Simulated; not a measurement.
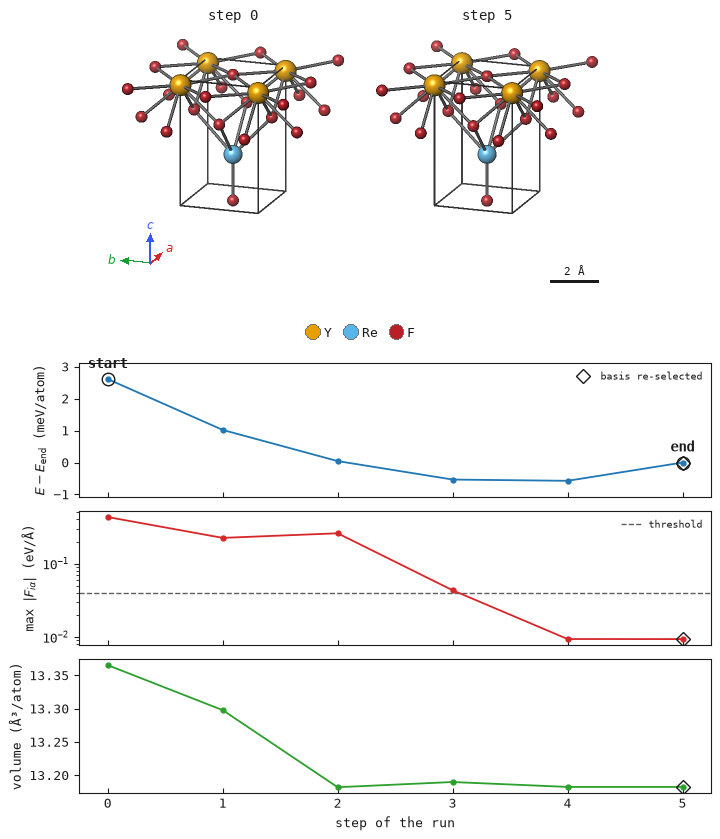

First and last geometry of a relaxation of crystalline YReF₃ (a generated structure, set up in P4mm) (coarse preliminary run), with the history of the run. The picture is a ball-and-stick view of the cell of the calculation, seen from a free direction.

These are results of DFT PBE, scalar-relativistic, plane waves, PAW, not measurements.

Input
```yaml
crystal:
  lattice:
    - [3.4763582642, 0.0, 0.0]
    - [0.0, 3.4763582642, 0.0]
    - [0.0, 0.0, 5.5297181961]
  atoms:
    - { symbol: "Y", position: [0.0, 0.0, 0.9574369893] }
    - { symbol: Re, position: [0.5, 0.5, 0.3498293724] }
    - { symbol: F, position: [0.5, 0.5, 0.9839475458] }
    - { symbol: F, position: [0.5, 0.0, 0.6753930662] }
    - { symbol: F, position: [0.0, 0.5, 0.6753930662] }
basis:
  ecutwfc: 420
kpoints:
  mp_grid: { grid: [6, 6, 4] }
hamiltonian:
  xc: pbe
scf:
  occupations: { method: gaussian, width: 0.1 }
  lower_state_search: "off"
output:
  forces: true
  stress: true
  eigenvalues: true
relax:
  adjacent_minimum: "off"
  f_tol: 0.04
  max_steps: 70
  cell: { stress_tol: 0.4 }
```

Run as
```bash
dft run input.yaml --threads 1 --pin off --max-ram 2560MiB --backend cpu --events-out ev --progress --plain --runs-dir out
```

Question: Did the run converge, and what did it change?

Answer: It converged. The energy falls by 2.6 meV per atom in 4 accepted moves (5 points after the start). Largest force component: 0.43 eV/Å at the start, 0.0094 eV/Å at the end. The pressure goes from 0.05 to −0.08 GPa. At 1 point the geometry stayed and the basis and grid were re-selected for the new cell (energy shift of 0.6 meV per atom at most each time). The atom that moves furthest relative to the cell is Y1 (0.046 Å along +c). By element the largest moves are Y 0.046 Å, F 0.029 Å, Re 0.026 Å. The drawn cell changes as follows: a = b 3.476 → 3.469 Å (−0.2 %), c 5.530 → 5.478 Å (−0.9 %); the volume changes by −1.4 %. Some distances before and after: Re2–F4 2.502 → 2.449 Å, Y1–F4 2.335 → 2.373 Å, Y1–Re2 3.279 → 3.248 Å, Re2–F3 2.023 → 2.043 Å. Bond angles that change, for instance: Y1–F3–Y1 173.2° → 176.0°, Y1–F4–Y1 96.2° → 93.9°, Re2–F4–Re2 88.0° → 90.2°. The space group stays P4mm (No. 99). Cost: 22 s on 1 thread of Intel(R) Xeon(R) 6975P-C (Granite Rapids), on a shared host, peak memory 0.41 GiB.

Limits of the set-up: an odd number of electrons was run without spin polarisation, which fails if the electron would localise.
